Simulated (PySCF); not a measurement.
# NiH3S3: ligand-field states

Wanted: ligand-field states for NiH3S3.

Programs: PySCF 2.14.0, with routines of our own; each step states its level. All values are computed. Atoms count from 0.

## Step 1: The system as given

7 atoms, charge 0, states of the metal's open shell are computed; geometry from: model geometry, bond lengths from ionic radii.

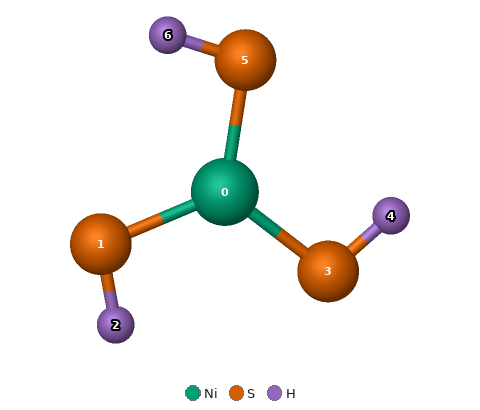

The starting geometry (nickel teal, sulfur orange, hydrogen purple); sticks join atoms by distance alone.

## Step 2: Ligand-field states: state-averaged CASSCF

The job: settings as JSON, then the geometry in Å.

```
{"job": {"kind": "lf", "basis": {"metal": "x2c-TZVPall", "ligand": "x2c-SVPall"}, "nevpt": true}, "charge": 0, "metal": "Ni", "open_shell": "d7"}
Ni     0.000000     0.000000     0.000000
S      2.160000     0.000000     0.000000
H      2.410000     1.320000     0.000000
S     -1.080000     1.870615     0.000000
H     -2.348154     1.427121     0.000000
S     -1.080000    -1.870615     0.000000
H     -0.061846    -2.747121     0.000000
```

Method: state-averaged CASSCF of the metal d shell, SC-NEVPT2 on the averaged canonical orbitals, state-interaction spin-orbit coupling.

On the command line:

```bash
$ OMP_NUM_THREADS=1 python lf_run.py task.json out
```

One launch serves the whole session: the jobs run in the order shown.

What it wrote:

```text
basis functions 117, electrons 79, active (7e, 5o)
stage 1: DIIS on the effective Fock matrix, level shift 0.30
cycle   1  E = -2706.7563745396  dE = -2.707e+03  max|g| = 3.993e+00
cycle   2  E = -2710.5807335851  dE = -3.824e+00  max|g| = 2.814e+00
cycle   3  E = -2704.2430855457  dE =  6.338e+00  max|g| = 4.548e+00
cycle   4  E = -2714.6623519424  dE = -1.042e+01  max|g| = 1.203e+00
cycle   5  E = -2715.8679865536  dE = -1.206e+00  max|g| = 2.006e-01
cycle   6  E = -2715.6092753834  dE =  2.587e-01  max|g| = 4.796e-01
cycle   7  E = -2715.7235533862  dE = -1.143e-01  max|g| = 3.102e-01
cycle   8  E = -2715.6165635528  dE =  1.070e-01  max|g| = 4.622e-01
cycle   9  E = -2715.7671178647  dE = -1.506e-01  max|g| = 3.127e-01
cycle  10  E = -2715.7003191250  dE =  6.680e-02  max|g| = 4.015e-01
cycle  11  E = -2715.7200899977  dE = -1.977e-02  max|g| = 4.221e-01
cycle  12  E = -2715.4504866891  dE =  2.696e-01  max|g| = 6.747e-01
cycle  13  E = -2715.5639490307  dE = -1.135e-01  max|g| = 6.084e-01
cycle  14  E = -2714.9379495726  dE =  6.260e-01  max|g| = 1.004e+00
cycle  15  E = -2714.6647842318  dE =  2.732e-01  max|g| = 1.172e+00
stage 2: quasi-Newton rotations from the point of smallest gradient
cycle  17  E = -2716.0249435746  dE = -1.570e-01  max|g| = 2.145e-01
cycle  18  E = -2716.0875941819  dE = -6.265e-02  max|g| = 2.557e-01
cycle  21  E = -2716.1118916811  dE = -2.430e-02  max|g| = 7.374e-02
cycle  22  E = -2716.1195347999  dE = -7.643e-03  max|g| = 1.632e-02
cycle  23  E = -2716.1211627486  dE = -1.628e-03  max|g| = 8.578e-03
cycle  24  E = -2716.1214968206  dE = -3.341e-04  max|g| = 3.477e-03
cycle  25  E = -2716.1215267103  dE = -2.989e-05  max|g| = 6.333e-04
cycle  26  E = -2716.1215309980  dE = -4.288e-06  max|g| = 5.800e-04
cycle  27  E = -2716.1215317618  dE = -7.638e-07  max|g| = 2.204e-04
cycle  28  E = -2716.1215319264  dE = -1.647e-07  max|g| = 6.773e-05
cycle  29  E = -2716.1215319514  dE = -2.502e-08  max|g| = 2.607e-05
cycle  30  E = -2716.1215319547  dE = -3.218e-09  max|g| = 1.162e-05
cycle  31  E = -2716.1215319550  dE = -3.729e-10  max|g| = 4.394e-06
converged average energy = -2716.1215319550

 mult deg   label        CASSCF/cm-1   NEVPT2/cm-1
   4   2   4E'                 0.0           0.0
   4   2   4E''            -1837.8         966.9
   4   1   4A'             -3097.4        6365.5
   4   1   4A''             1815.2       12083.6
   4   1   4A''             2816.4       12266.7
   2   2   2E''            15048.4       12507.3
   2   2   2E''            17768.3       13688.6
   2   2   2E'             14926.2       14101.7
   2   1   2A''            13624.4       14529.2
   2   1   2A''            14448.3       14667.2
   2   2   2E''            15989.7       15931.7
   4   2   4E''            14142.8       16825.3
   2   2   2E'             12858.1       17907.2
   2   2   2E'             19187.1       18820.1
   2   2   2E'             22489.7       19474.8
   2   1   2A'             20486.4       19806.3
   2   1   2A'             19151.4       20803.9
   2   1   2A'             15840.5       20814.3
   2   1   2A'             23687.2       25902.3
   2   2   2E''            23610.6       26034.7
   4   1   4A'             20887.8       28269.7
   2   1   2A''            21606.8       28985.1
   2   1   2A''            22952.4       29592.1
   2   2   2E''            25559.6       32005.7
   2   1   2A''            34221.7       34172.0
   2   2   2E'             25965.9       35116.8
   2   1   2A''            36223.4       35466.6
   2   2   2E''            38312.8       36465.0
   2   2   2E'             37762.8       38775.5
   2   1   2A'             39418.0       42078.1
   2   2   2E'             55025.3       47264.3
   2   1   2A'             62765.2       53982.4
   2   2   2E''            64424.8       62779.1

spin-orbit levels / cm-1
      0.00  x2  4E' 1.00
     84.53  x2  4E' 0.81 4E'' 0.18
    329.47  x2  4E' 0.73 4E'' 0.26
    720.74  x2  4E' 0.69 4E'' 0.30
   1501.83  x2  4E'' 0.82 4E' 0.18
   1688.76  x2  4E'' 0.90 4E' 0.08
   1703.44  x2  4E'' 0.72 4E' 0.27
   1870.21  x2  4E'' 0.77 4E' 0.23
   6936.19  x2  4A' 0.98
   7020.03  x2  4A' 0.97
  11769.98  x2  4A'' 0.54 4A'' 0.43
  12404.06  x2  4A'' 0.64 4A'' 0.34
  12855.68  x2  2E'' 0.99
  13000.84  x2  4A'' 0.64 4A'' 0.34
  13074.61  x2  2E'' 0.81 2E'' 0.14
  13497.86  x2  4A'' 0.50 4A'' 0.43 2E'' 0.03
  13684.64  x2  2E'' 0.78 2E'' 0.12 4A'' 0.04
  14414.82  x2  2E' 0.92 2E'' 0.05
  14415.71  x2  2E' 0.61 2A'' 0.22 2A'' 0.15
  14771.65  x2  2E'' 0.93 4E'' 0.04
  15081.20  x2  2A'' 0.70 2A'' 0.22
  15586.07  x2  2A'' 0.53 2E' 0.36 2A'' 0.10
  16277.95  x2  2E'' 0.98
  16726.24  x2  2E'' 0.86 2E' 0.05 2E' 0.04
  17099.46  x2  4E'' 0.99
  17350.58  x2  4E'' 0.92 2A' 0.06
  17382.11  x2  4E'' 0.94
  17569.08  x2  4E'' 0.95 2E'' 0.03
  18689.22  x2  2E' 0.83 2E' 0.07 2E'' 0.05
  18709.88  x2  2E' 0.95
```

Wall time 8 s (1 thread of Arm Neoverse V2, shared host); peak memory 0.29 GiB.

Warnings kept with the result: strongly covalent, metal-shell active space is small for this complex.

From this job:

```csv
quantity,value
spin-orbit constant ζ,582 cm⁻¹
```

Powder susceptibility:

```csv
T (K),χT (cm³ K/mol),μ(eff)
2,2.317,4.30
5,2.374,4.36
10,2.467,4.44
20,2.650,4.60
30,2.803,4.74
50,2.985,4.89
75,3.092,4.97
100,3.155,5.02
150,3.237,5.09
200,3.287,5.13
250,3.319,5.15
300,3.340,5.17
```

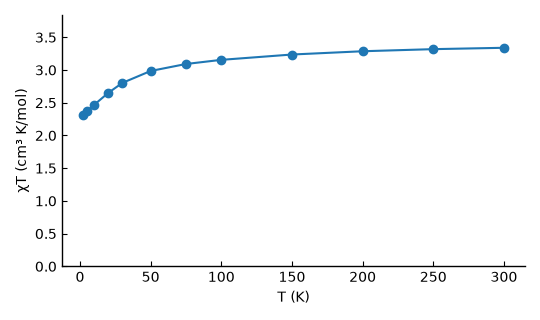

χT against temperature.

## Step 3: Ligand-field states: state-averaged CASSCF (pyramidal angle at 95°)

The job: settings as JSON, then the geometry in Å.

```
{"job": {"kind": "lf", "basis": {"metal": "x2c-TZVPall", "ligand": "x2c-SVPall"}, "nevpt": true, "reuse": true}, "charge": 0, "metal": "Ni", "open_shell": "d7"}
Ni     0.000000     0.000000     0.000000
S      2.151781     0.000000    -0.188256
H      2.400829     1.320000    -0.210045
S     -1.075890     1.863497    -0.188256
H     -2.343568     1.419179    -0.210045
S     -1.075890    -1.863497    -0.188256
H     -0.057261    -2.739179    -0.210045
```

Method: state-averaged CASSCF of the metal d shell, SC-NEVPT2 on the averaged canonical orbitals, state-interaction spin-orbit coupling.

What it wrote:

```text
basis functions 117, electrons 79, active (7e, 5o)
start from the orbitals of the previous structure
stage 1: DIIS on the effective Fock matrix, level shift 0.30
cycle   1  E = -2715.3912689777  dE = -2.715e+03  max|g| = 1.035e+00
cycle   2  E = -2715.8475186582  dE = -4.562e-01  max|g| = 2.690e-01
cycle   3  E = -2715.9377499534  dE = -9.023e-02  max|g| = 5.783e-01
cycle   4  E = -2716.0152950535  dE = -7.755e-02  max|g| = 1.093e-01
cycle   5  E = -2716.0350561393  dE = -1.976e-02  max|g| = 1.531e-01
cycle   6  E = -2716.0511978896  dE = -1.614e-02  max|g| = 9.774e-02
cycle   7  E = -2716.0885994006  dE = -3.740e-02  max|g| = 7.049e-02
cycle   8  E = -2716.0876828859  dE =  9.165e-04  max|g| = 1.462e-01
cycle   9  E = -2716.0751851083  dE =  1.250e-02  max|g| = 1.562e-01
cycle  10  E = -2716.0600741403  dE =  1.511e-02  max|g| = 1.453e-01
cycle  11  E = -2716.0366580159  dE =  2.342e-02  max|g| = 1.149e-01
cycle  12  E = -2715.9966650573  dE =  3.999e-02  max|g| = 7.335e-02
cycle  13  E = -2715.9347348441  dE =  6.193e-02  max|g| = 9.160e-02
cycle  14  E = -2715.8769005843  dE =  5.783e-02  max|g| = 1.958e-01
cycle  15  E = -2715.8345082087  dE =  4.239e-02  max|g| = 2.658e-01
stage 2: quasi-Newton rotations from the point of smallest gradient
cycle  17  E = -2716.1081975792  dE = -1.960e-02  max|g| = 2.533e-02
cycle  18  E = -2716.1169397806  dE = -8.742e-03  max|g| = 3.653e-02
cycle  20  E = -2716.1182676810  dE = -1.328e-03  max|g| = 1.411e-02
cycle  21  E = -2716.1197275076  dE = -1.460e-03  max|g| = 8.302e-03
cycle  22  E = -2716.1199043720  dE = -1.769e-04  max|g| = 2.131e-03
cycle  23  E = -2716.1199323612  dE = -2.799e-05  max|g| = 8.722e-04
cycle  24  E = -2716.1199349220  dE = -2.561e-06  max|g| = 2.699e-04
cycle  25  E = -2716.1199353033  dE = -3.812e-07  max|g| = 7.097e-05
cycle  26  E = -2716.1199353426  dE = -3.933e-08  max|g| = 3.841e-05
cycle  27  E = -2716.1199353481  dE = -5.456e-09  max|g| = 1.131e-05
cycle  28  E = -2716.1199353487  dE = -6.658e-10  max|g| = 3.741e-06
converged average energy = -2716.1199353487

 mult deg   label        CASSCF/cm-1   NEVPT2/cm-1
   4   2   4E                  0.0           0.0
   4   2   4E               1916.8         321.2
   4   1   4A              -1389.4        5010.3
   2   2   2E              15656.9        8363.2
   4   1   4A               4675.2       11778.4
   4   1   4A               4127.0       12644.0
   2   1   2A              15361.4       13622.0
   2   2   2E              19309.6       13888.1
   2   1   2A              16193.7       14166.4
   2   2   2E              18148.2       14247.7
   2   2   2E              17333.8       15237.1
   4   2   4E              16018.8       16466.0
   2   2   2E              14564.6       16868.5
   2   2   2E              24443.8       19919.1
   2   1   2A              20477.8       19940.1
   2   1   2A              22039.4       20126.4
   2   1   2A              17774.0       20525.8
   2   2   2E              21900.3       20686.2
   2   1   2A              23651.6       25992.6
   2   2   2E              25646.8       26113.7
   4   1   4A              22552.7       27518.6
   2   1   2A              26045.5       28497.2
   2   1   2A              25213.0       28822.3
   2   2   2E              27004.6       31586.3
   2   1   2A              36019.6       33720.7
   2   2   2E              28158.7       34205.9
   2   1   2A              37977.1       34738.6
   2   2   2E              40079.8       36590.0
   2   2   2E              39452.2       37522.4
   2   1   2A              41147.8       41452.4
   2   2   2E              56852.0       46947.2
   2   1   2A              64489.0       53437.2
   2   2   2E              66058.4       61850.7

spin-orbit levels / cm-1
      0.00  x2  4E 0.65 4E 0.34
    125.29  x2  4E 0.71 4E 0.27
    392.48  x2  4E 0.50 4E 0.49
    427.46  x2  4E 0.52 4E 0.47
    921.38  x2  4E 0.83 4E 0.16
   1175.55  x2  4E 0.68 4E 0.32
   1502.51  x2  4E 0.72 4E 0.27
   1738.41  x2  4E 0.79 4E 0.20
   5709.47  x2  4A 0.98
   5803.60  x2  4A 0.97
   8958.66  x2  2E 0.98
   9102.87  x2  2E 0.98
  11876.05  x2  4A 0.71 4A 0.26
  12350.03  x2  4A 0.90 4A 0.08
  13327.11  x2  4A 0.84 4A 0.08 2A 0.06
  13700.72  x2  4A 0.65 4A 0.24 2E 0.08
  13973.53  x2  2E 0.87 4A 0.05 4A 0.03
  14226.59  x2  2A 0.79 4A 0.07 2E 0.07
  14479.67  x2  2A 0.49 2E 0.24 2E 0.22
  14772.27  x2  2E 0.82 2E 0.11 2E 0.04
  14990.12  x2  2E 0.71 2A 0.10 2E 0.09
  15361.98  x2  2E 0.55 2A 0.36 4E 0.04
  15772.45  x2  2E 0.95
  16269.33  x2  2E 0.83 2E 0.11 2E 0.03
  16875.71  x2  4E 0.99
  17096.08  x2  4E 0.94
  17110.14  x2  4E 0.91 2A 0.06
  17315.62  x2  4E 0.95
  17812.03  x2  2E 0.95
  17830.27  x2  2E 0.89 2E 0.05
```

Wall time 5.8 s (1 thread of Arm Neoverse V2, shared host); peak memory 0.29 GiB.

Warnings kept with the result: strongly covalent, metal-shell active space is small for this complex.

Key values:

```csv
quantity,value
spin-orbit constant ζ,582 cm⁻¹
```

Powder susceptibility:

```csv
T (K),χT (cm³ K/mol),μ(eff)
2,1.300,3.22
20,1.685,3.67
100,2.809,4.74
300,3.427,5.24
```

## Step 4: Ligand-field states: state-averaged CASSCF (pyramidal angle at 100°)

The job: settings as JSON, then the geometry in Å.

```
{"job": {"kind": "lf", "basis": {"metal": "x2c-TZVPall", "ligand": "x2c-SVPall"}, "nevpt": true, "reuse": true}, "charge": 0, "metal": "Ni", "open_shell": "d7"}
Ni     0.000000     0.000000     0.000000
S      2.127185     0.000000    -0.375080
H      2.373387     1.320000    -0.418492
S     -1.063592     1.842196    -0.375080
H     -2.329847     1.395413    -0.418492
S     -1.063592    -1.842196    -0.375080
H     -0.043540    -2.715413    -0.418492
```

Method: state-averaged CASSCF of the metal d shell, SC-NEVPT2 on the averaged canonical orbitals, state-interaction spin-orbit coupling.

What it wrote:

```text
basis functions 117, electrons 79, active (7e, 5o)
start from the orbitals of the previous structure
stage 1: DIIS on the effective Fock matrix, level shift 0.30
cycle   1  E = -2715.4169968285  dE = -2.715e+03  max|g| = 1.030e+00
cycle   2  E = -2715.8497048411  dE = -4.327e-01  max|g| = 2.464e-01
cycle   3  E = -2715.9371129856  dE = -8.741e-02  max|g| = 5.668e-01
cycle   4  E = -2716.0078832273  dE = -7.077e-02  max|g| = 1.304e-01
cycle   5  E = -2716.0249043675  dE = -1.702e-02  max|g| = 1.598e-01
cycle   6  E = -2716.0432427992  dE = -1.834e-02  max|g| = 1.008e-01
cycle   7  E = -2716.0801958784  dE = -3.695e-02  max|g| = 4.628e-02
cycle   8  E = -2716.0798880975  dE =  3.078e-04  max|g| = 4.480e-02
cycle   9  E = -2716.0788391423  dE =  1.049e-03  max|g| = 5.241e-02
cycle  10  E = -2716.0868821965  dE = -8.043e-03  max|g| = 8.767e-02
cycle  11  E = -2716.0876397292  dE = -7.575e-04  max|g| = 1.406e-01
cycle  12  E = -2716.0654494093  dE =  2.219e-02  max|g| = 2.237e-01
cycle  13  E = -2716.0176212041  dE =  4.783e-02  max|g| = 1.991e-01
cycle  14  E = -2715.9991634724  dE =  1.846e-02  max|g| = 1.188e-01
cycle  15  E = -2715.9834001699  dE =  1.576e-02  max|g| = 1.069e-01
stage 2: quasi-Newton rotations from the point of smallest gradient
cycle  17  E = -2716.0988054401  dE = -1.892e-02  max|g| = 9.864e-02
cycle  19  E = -2716.1073631001  dE = -8.558e-03  max|g| = 4.163e-02
cycle  20  E = -2716.1136920860  dE = -6.329e-03  max|g| = 1.714e-02
cycle  21  E = -2716.1149301159  dE = -1.238e-03  max|g| = 6.889e-03
cycle  22  E = -2716.1150676500  dE = -1.375e-04  max|g| = 3.700e-03
cycle  23  E = -2716.1150875263  dE = -1.988e-05  max|g| = 4.895e-04
cycle  24  E = -2716.1150897086  dE = -2.182e-06  max|g| = 4.044e-04
cycle  25  E = -2716.1150901360  dE = -4.274e-07  max|g| = 1.243e-04
cycle  26  E = -2716.1150901652  dE = -2.920e-08  max|g| = 2.826e-05
cycle  27  E = -2716.1150901687  dE = -3.572e-09  max|g| = 1.033e-05
cycle  28  E = -2716.1150901690  dE = -2.992e-10  max|g| = 5.162e-06
converged average energy = -2716.1150901690

 mult deg   label        CASSCF/cm-1   NEVPT2/cm-1
   4   2   4E                  0.0           0.0
   4   2   4E               2166.2        3615.0
   4   1   4A              -1625.5        4290.9
   2   2   2E              14485.9        4773.2
   4   1   4A               4742.1       12983.1
   2   2   2E              16948.4       13551.2
   2   1   2A              15077.0       13658.8
   2   2   2E              18495.8       14431.3
   2   1   2A              15921.0       15166.5
   4   1   4A               5406.1       16285.6
   2   2   2E              14228.2       16310.7
   4   2   4E              16138.6       18052.9
   2   2   2E              19559.8       18903.0
   2   1   2A              19578.4       19222.7
   2   1   2A              18044.5       22214.9
   2   1   2A              21515.8       22339.7
   2   2   2E              24741.1       24100.2
   2   1   2A              23833.6       25199.5
   2   2   2E              23345.8       25496.4
   4   1   4A              22055.3       27912.7
   2   2   2E              26353.7       29636.1
   2   1   2A              26160.2       30448.5
   2   2   2E              26600.4       30984.5
   2   1   2A              27399.2       34094.4
   2   1   2A              35921.5       35069.0
   2   1   2A              37734.3       35203.2
   2   2   2E              28597.3       35560.8
   2   2   2E              39031.0       37123.2
   2   2   2E              39898.7       38891.3
   2   1   2A              40851.4       42262.4
   2   2   2E              56851.0       48603.9
   2   1   2A              64163.6       54394.9
   2   2   2E              65483.5       61838.0

spin-orbit levels / cm-1
      0.00  x2  4E 0.94 4E 0.03
     57.28  x2  4E 0.95
    173.35  x2  4E 0.97
    343.52  x2  4E 0.99
   3530.32  x2  4E 0.97
   3783.35  x2  4E 0.93
   4013.47  x2  4E 0.83 4A 0.08 2E 0.06
   4344.97  x2  4E 0.96
   4566.82  x2  4A 0.76 4E 0.12 2E 0.10
   4731.71  x2  4A 0.85 4E 0.06 2E 0.05
   5172.38  x2  2E 0.82 4A 0.14
   5256.33  x2  2E 0.90 4A 0.06
  12953.83  x2  4A 0.81 2E 0.08 4A 0.05
  13223.40  x2  4A 0.95
  13655.96  x2  2E 0.53 2A 0.42
  13821.00  x2  2E 0.75 2E 0.12 4A 0.11
  14008.32  x2  2A 0.45 2E 0.43 2E 0.08
  14605.25  x2  2E 0.79 2E 0.14
  14917.81  x2  2E 0.86 2A 0.09
  15435.16  x2  2A 0.89 2E 0.05
  16379.57  x2  2E 0.44 4A 0.44 4A 0.07
  16492.15  x2  4A 0.71 2E 0.23
  17031.01  x2  2E 0.67 4A 0.27 2A 0.03
  17150.97  x2  4A 0.49 2E 0.46
  18021.55  x2  4E 0.72 2A 0.21 2E 0.04
  18099.37  x2  4E 0.99
  18206.74  x2  4E 0.89 2E 0.08
  18439.66  x2  4E 0.93 2E 0.04
  19231.60  x2  2E 0.88 4E 0.08
  19528.31  x2  2E 0.84 4E 0.11
```

Wall time 5.8 s (1 thread of Arm Neoverse V2, shared host); peak memory 0.29 GiB.

Warnings kept with the result: strongly covalent, metal-shell active space is small for this complex.

Key values:

```csv
quantity,value
spin-orbit constant ζ,579 cm⁻¹
```

Powder susceptibility:

```csv
T (K),χT (cm³ K/mol),μ(eff)
2,1.028,2.87
20,1.577,3.55
100,2.355,4.34
300,2.575,4.54
```

(Part 1 of 2 ends here.)
